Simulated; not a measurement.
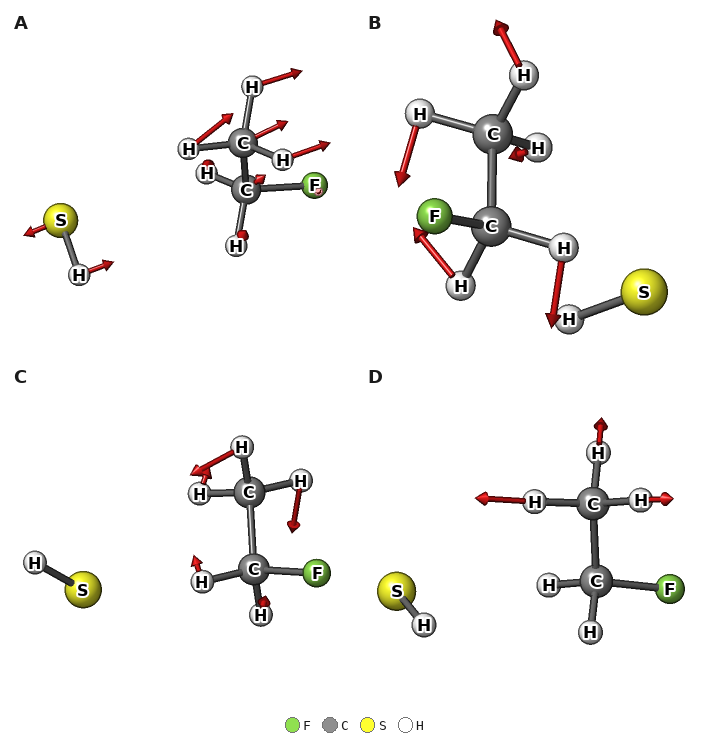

4 normal modes of one molecule or complex, as arrows. State: charge −1, singlet. Harmonic vibrations computed with RKS PBE0-D4/def2-TZVPD at a stationary point of the same level.

Match the panels to the wavenumbers 115 cm⁻¹, 810 cm⁻¹, 1481 cm⁻¹, 3005 cm⁻¹.

A: 115 cm⁻¹
B: 810 cm⁻¹, C–C–H bending
C: 1481 cm⁻¹, H–C–H bending
D: 3005 cm⁻¹, in-phase stretching of 3 C–H bonds

A run of the PBE0-D4/def2-TZVPD vibrational analysis behind this (10 atoms in its input) took 2.2 min of wall time on 4 threads of Arm Neoverse V1. The host was shared, and the program was a development build.
